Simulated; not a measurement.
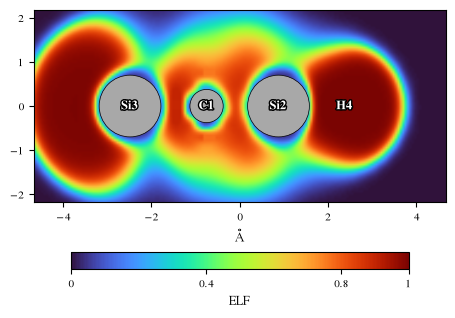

The picture shows: CHSi2 (SMILES [Si+]#C[SiH]) (charge +1). Electron localisation function on a plane that holds the molecular axis. Grey discs cover the atomic cores.

Geometry: PBE0-D3(BJ)/def2-SVP.

Computed with an electronic-structure code, isolated molecule in a Gaussian basis; Kohn-Sham density functional theory, functional PBE0.

```xyz
4

C     0.0000    0.0000   -0.7510
Si    0.0000    0.0000    0.8794
Si    0.0000    0.0000   -2.4852
H     0.0000    0.0000    2.3567
```

Question: What do the fields say about this system?

Answer: The section cuts through C, Si and H sites. C–Si (1.63 Å): the ELF peaks at about 0.85 between the atoms: a covalent bond. Si–H (1.48 Å): the ELF climbs to about 1 towards the hydrogen, as it does in any bond to H. C–Si (1.73 Å): the ELF peaks at about 0.90 between the atoms; localised, covalent bonding. The ELF also peaks beside Si3, away from the bonds: lone-pair regions.

The run behind this (4 atoms in its input) took 2.8 s of wall time on one thread of Intel Xeon 6975P-C (Granite Rapids). The host was shared with other jobs. The program was a development build.
